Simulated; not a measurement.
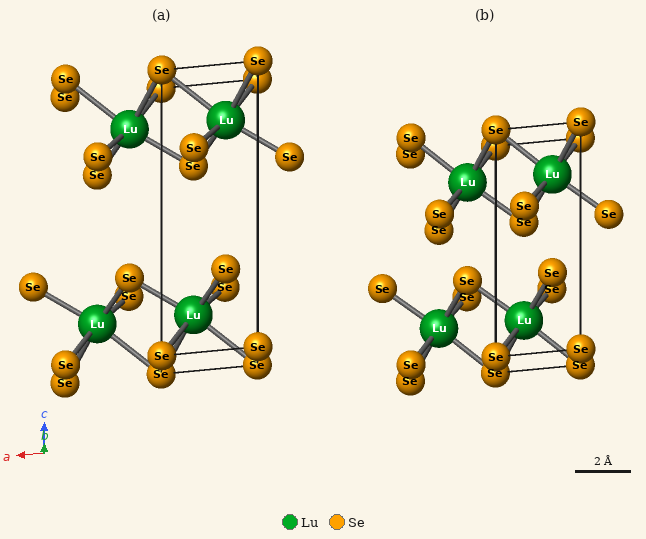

The structure of a crystal of Lu2Se3 (a generated structure, set up in P-3m1) before (left) and after (right) a relaxation, at one scale.

A ball-and-stick model of the cell of the calculation, repeated 2 × 1 × 1 with one cell outlined, seen from a free direction.

The run lets cell and atoms move.

Theory: Kohn-Sham DFT of a periodic cell, PBEsol, built-in PAW.

Input
```yaml
crystal:
  lattice:
    - [4.05058, 0.0, 0.0]
    - [-2.02529, 3.50791, 0.0]
    - [0.0, 0.0, 10.6052]
  atoms:
    - { symbol: Lu, position: [0.66667, 0.33333, 0.17519] }
    - { symbol: Lu, position: [0.33333, 0.66667, 0.82481] }
    - { symbol: Se, position: [0.66667, 0.33333, 0.69599] }
    - { symbol: Se, position: [0.33333, 0.66667, 0.30401] }
    - { symbol: Se, position: [0.0, 0.0, 0.0] }
hamiltonian:
  xc: pbesol
  pseudopotentials: { kind: paw }
kpoints:
  mp_grid: { grid: [6, 6, 3] }
scf:
  occupations: { method: fermi_dirac, width: 0.05 }
output:
  forces: true
  stress: true
  eigenvalues: true
relax:
  f_tol: 0.01
  max_steps: 40
  cell: { stress_tol: 0.05, p_target: 30.0 }
```

Command:
```bash
dft run input.yaml --threads 2 --pin off --max-ram 5632MiB --backend cpu --events-out ev --progress --plain --runs-dir out
```

### What changed between the two?

The largest moves relative to the cell, 0.57 Å, are those of Se atoms. Largest moves by element: Se 0.57 Å, Lu 0.18 Å. Cell: a = b 4.051 → 3.577 Å (−11.7 %), c 10.605 → 8.422 Å (−20.6 %). Volume −38.1 %. Some distances before and after: Se–Se 4.770 → 2.992 Å, Lu–Lu 4.051 → 3.577 Å, Lu–Se 2.987 → 2.644 Å, Lu–Se 2.708 → 2.540 Å. Among the angles between lasting bonds that change: Se–Lu–Se 96.8° → 89.5°, Lu–Se–Lu 96.8° → 89.5°, Se–Lu–Se 171.8° → 176.9°. The space group stays P-3m1 (No. 164). Over 9 accepted moves (11 points after the start) the energy rises by 496 meV per atom. With the target pressure of 30 GPa, the enthalpy E + pV changes by −1652 meV per atom. Largest force component: 0.27 eV/Å at the start, 0.0013 eV/Å at the end. Pressure: −2.41 GPa at the start and 29.98 GPa at the end. The line search rejected the trial step at point 8 of the run. At 1 point the geometry stayed and the basis and grid were re-selected for the new cell (energy shift of 1.3 meV per atom at most each time).

Limits of the set-up: layers or molecules are held without a dispersion correction, so their spacing is unreliable.

The PBEsol cell relaxation behind this (5 atoms in its input) needed 2.2 min on 2 threads of Arm Neoverse N1, with a peak memory of 0.59 GiB. The host was shared with other jobs. The program was a development build.
